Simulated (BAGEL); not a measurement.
# C2H6Zn (dimethylzinc) at HF/3-21G (density fitting with qzvpp-jkfit)

Aim: the vertical singlet–triplet gap of C2H6Zn (dimethylzinc) at HF/3-21G (density fitting with qzvpp-jkfit), from 2 runs. 

The results are computed with BAGEL 1.2.2.

2 further runs of the same task are left out: 2 that didn't finish.

### 1 The system as given

C2H6Zn: 9 atoms, total charge 0, spin state singlet. SMILES: `[CH3][Zn][CH3]`. The coordinates come from a PBE0-D4/def2-TZVP relaxation.

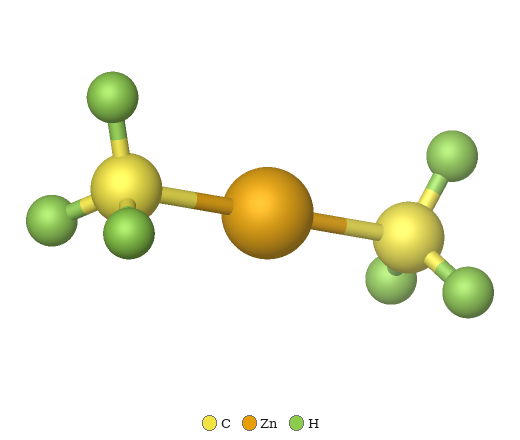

Viewed from a chosen angle; carbon yellow, zinc amber, hydrogen green.

### 2 A single-point energy at HF/3-21G (density fitting with qzvpp-jkfit)

calc.json reads:

```json
{ "bagel": [

{
  "title": "molecule",
  "basis": "3-21g",
  "df_basis": "qzvpp-jkfit",
  "angstrom": "true",
  "geometry": [
    { "atom": "C", "xyz": [      -0.934300,       1.300600,      -1.087000 ] },
    { "atom": "Zn", "xyz": [       0.010100,      -0.005000,      -0.002000 ] },
    { "atom": "C", "xyz": [       0.954000,      -1.310800,       1.083200 ] },
    { "atom": "H", "xyz": [      -1.806900,       0.853700,      -1.571000 ] },
    { "atom": "H", "xyz": [      -0.287700,       1.703200,      -1.871400 ] },
    { "atom": "H", "xyz": [      -1.283400,       2.139700,      -0.479300 ] },
    { "atom": "H", "xyz": [       0.467300,      -2.288700,       1.035600 ] },
    { "atom": "H", "xyz": [       1.985500,      -1.434900,       0.742600 ] },
    { "atom": "H", "xyz": [       0.983900,      -1.004000,       2.132200 ] }
  ]
},

{
  "title": "hf"
},

{
  "title": "print",
  "file": "orbitals.molden",
  "orbitals": "true"
}

]}
```

On the command line:

```sh
BAGEL_NUM_THREADS=1 BAGEL calc.json > calc.out
```

What it wrote:

```text
* using 1 threads per process

  ===============================================================
  ===============================================================

  *** Geometry ***

  { "atom" : "C", "xyz" : [     -1.765571,      2.457778,     -2.054132 ] },
  { "atom" : "Zn", "xyz" : [      0.019086,     -0.009449,     -0.003779 ] },
  { "atom" : "C", "xyz" : [      1.802799,     -2.477053,      2.046951 ] },
  { "atom" : "H", "xyz" : [     -3.414546,      1.613259,     -2.968760 ] },
  { "atom" : "H", "xyz" : [     -0.543674,      3.218582,     -3.536433 ] },
  { "atom" : "H", "xyz" : [     -2.425275,      4.043447,     -0.905746 ] },
  { "atom" : "H", "xyz" : [      0.883069,     -4.325016,      1.957000 ] },
  { "atom" : "H", "xyz" : [      3.752051,     -2.711568,      1.403311 ] },
  { "atom" : "H", "xyz" : [      1.859302,     -1.897285,      4.029274 ] },

  Number of auxiliary basis functions:      522

  Since a DF basis is specified, we compute 2- and 3-index integrals:
    o Being stored without compression. Storage requirement is 0.014 GB

  Number of basis functions:       57
  Number of electrons      :       48

    * METHOD: MOLECULE                             0.24

  *** RHF ***

  === Nuclear Repulsion ===
   164.8545286034

      * DIIS with orbital gradients will be used.

  === RHF iteration (3-21g) ===
      0      -1847.69149578          0.01849696           0.06
      1      -1847.76204548          0.00677185           0.05
      2      -1847.77417671          0.00142764           0.05
      3      -1847.77489842          0.00039724           0.05
      4      -1847.77495192          0.00011003           0.05
      5      -1847.77496072          0.00001193           0.05
      6      -1847.77496084          0.00000319           0.05
      7      -1847.77496085          0.00000029           0.05
      8      -1847.77496085          0.00000011           0.05
      9      -1847.77496085          0.00000004           0.05
     10      -1847.77496085          0.00000001           0.04
     11      -1847.77496085          0.00000000           0.04
    * SCF iteration converged.

    * Permanent dipole moment:
           (   -0.000220,    -0.000082,     0.000092) a.u.

    * METHOD: HF                                   0.73

    * METHOD: PRINT                                0.00

  ===============================================================
```

Wall time 2 s (1 thread of Intel Xeon 6975P-C (Granite Rapids), shared host); peak memory 0.097 GiB.

### 3 The triplet at the same level

input.json reads:

```json
{ "bagel" : [

{
  "title" : "molecule",
  "basis" : "3-21g",
  "df_basis" : "qzvpp-jkfit",
  "angstrom" : true,
  "geometry" : [
    { "atom" : "C", "xyz" : [   -0.934300,    1.300600,   -1.087000 ] },
    { "atom" : "Zn", "xyz" : [    0.010100,   -0.005000,   -0.002000 ] },
    { "atom" : "C", "xyz" : [    0.954000,   -1.310800,    1.083200 ] },
    { "atom" : "H", "xyz" : [   -1.806900,    0.853700,   -1.571000 ] },
    { "atom" : "H", "xyz" : [   -0.287700,    1.703200,   -1.871400 ] },
    { "atom" : "H", "xyz" : [   -1.283400,    2.139700,   -0.479300 ] },
    { "atom" : "H", "xyz" : [    0.467300,   -2.288700,    1.035600 ] },
    { "atom" : "H", "xyz" : [    1.985500,   -1.434900,    0.742600 ] },
    { "atom" : "H", "xyz" : [    0.983900,   -1.004000,    2.132200 ] }
  ]
},
{
  "title" : "uhf",
  "nopen" : 2
},
{
  "title" : "print",
  "file" : "orbitals.molden",
  "orbitals" : true
}

]}
```

On the command line:

```sh
BAGEL_NUM_THREADS=1 BAGEL input.json > input.out
```

What it wrote:

```text
* using 1 threads per process

  ===============================================================
  ===============================================================

  *** Geometry ***

  { "atom" : "C", "xyz" : [     -1.765571,      2.457778,     -2.054132 ] },
  { "atom" : "Zn", "xyz" : [      0.019086,     -0.009449,     -0.003779 ] },
  { "atom" : "C", "xyz" : [      1.802799,     -2.477053,      2.046951 ] },
  { "atom" : "H", "xyz" : [     -3.414546,      1.613259,     -2.968760 ] },
  { "atom" : "H", "xyz" : [     -0.543674,      3.218582,     -3.536433 ] },
  { "atom" : "H", "xyz" : [     -2.425275,      4.043447,     -0.905746 ] },
  { "atom" : "H", "xyz" : [      0.883069,     -4.325016,      1.957000 ] },
  { "atom" : "H", "xyz" : [      3.752051,     -2.711568,      1.403311 ] },
  { "atom" : "H", "xyz" : [      1.859302,     -1.897285,      4.029274 ] },

  Number of auxiliary basis functions:      522

  Since a DF basis is specified, we compute 2- and 3-index integrals:
    o Being stored without compression. Storage requirement is 0.014 GB

  Number of basis functions:       57
  Number of electrons      :       48

    * METHOD: MOLECULE                             0.23

  *** Open-shell HF ***

  === Nuclear Repulsion ===
   164.8545286034

      * DIIS with orbital gradients will be used.

  === UHF iteration (3-21g) ===
      0      -1847.50502466          0.02630366           0.11
      1      -1847.55795151          0.00900603           0.11
      2      -1847.56568811          0.00435345           0.11
      3      -1847.56727944          0.00098798           0.10
      4      -1847.56785174          0.00044419           0.10
      5      -1847.56797314          0.00014286           0.10
      6      -1847.56802711          0.00003588           0.10
      7      -1847.56803476          0.00001741           0.11
      8      -1847.56803722          0.00000611           0.08
      9      -1847.56803740          0.00000425           0.08
     10      -1847.56803747          0.00000358           0.09
     11      -1847.56803748          0.00000369           0.10
     12      -1847.56803741          0.00000308           0.09
     13      -1847.56803734          0.00000209           0.09
     14      -1847.56803729          0.00000048           0.09
     15      -1847.56803729          0.00000028           0.09
     16      -1847.56803729          0.00000023           0.10
     17      -1847.56803729          0.00000023           0.07
     18      -1847.56803729          0.00000023           0.08
     19      -1847.56803729          0.00000022           0.08
     20      -1847.56803729          0.00000021           0.07
     21      -1847.56803729          0.00000020           0.07
     22      -1847.56803729          0.00000020           0.07
     23      -1847.56803729          0.00000020           0.09
     24      -1847.56803729          0.00000020           0.07
     25      -1847.56803729          0.00000020           0.07
     26      -1847.56803729          0.00000019           0.08
[... 31 lines of this table left out ...]
     58      -1847.56803728          0.00000002           0.08
     59      -1847.56803728          0.00000002           0.08
     60      -1847.56803728          0.00000002           0.08
     61      -1847.56803728          0.00000002           0.08
     62      -1847.56803728          0.00000002           0.07
     63      -1847.56803728          0.00000002           0.07
     64      -1847.56803728          0.00000002           0.07
     65      -1847.56803728          0.00000002           0.08
     66      -1847.56803728          0.00000002           0.08
     67      -1847.56803728          0.00000002           0.08
     68      -1847.56803728          0.00000002           0.07
     69      -1847.56803728          0.00000002           0.08
     70      -1847.56803728          0.00000001           0.08
    * SCF iteration converged.

    * S^2 (UHF) is 2.0424

    * Permanent dipole moment:
           (   -0.003300,    -0.000435,     0.000634) a.u.

    * METHOD: UHF                                  6.22

    * METHOD: PRINT                                0.00

  ===============================================================
```

Run time: 7.5 s. Hardware: 1 thread of Intel Xeon 6975P-C (Granite Rapids), shared host; peak memory 0.097 GiB.

### 4 Outcome

At HF/3-21G (density fitting with qzvpp-jkfit):

| quantity | value |
| --- | --- |
| singlet: total energy | -1847.77496 Eh |
| singlet: dipole moment | 0.00 D |
| singlet: HOMO energy | -9.61 eV |
| singlet: LUMO energy | 2.28 eV |
| singlet: HOMO–LUMO gap | 11.89 eV |
| triplet: total energy | -1847.56804 Eh |
| triplet: dipole moment | 0.01 D |
| triplet: ⟨S²⟩ | 2.042 |
| vertical energy of the triplet above the singlet | 5.631 eV |

**Reading.** At this shape the triplet lies 5.63 eV (543 kJ/mol) above the singlet.
